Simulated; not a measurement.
# Dielectric screening across SrTiO₃ (001), SrO faces, 6 units

SrTiO₃ (001), SrO faces, 6 units in a weak electric field along the normal (PBEsol in the unnamed code), with the atoms held in place. The curve is the change of the local field over that of the applied one, averaged over planes and then over 3.9 Å along z; ticks mark the 13 atomic layers.

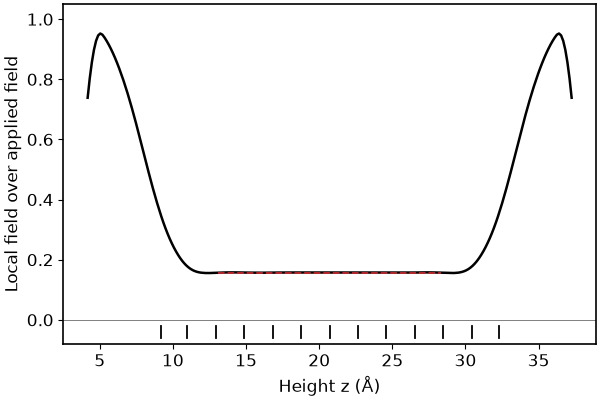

In the middle it averages 0.16 of the applied field (dashed), whose inverse, about 6.4, is a rough figure for the permittivity of the interior across the layers, from the electrons alone since the atoms are held.

Values given without a source come from calculations.

Wall times in the study that this comes from, which may hold more runs than are used here (unnamed code, SCF, PBEsol, Sr7Ti6O19, 32 atoms, k-mesh 8×8×1, cutoff 420 eV): 2 runs, 2.2 min each, on 4 threads of Arm Neoverse V1, shared host.
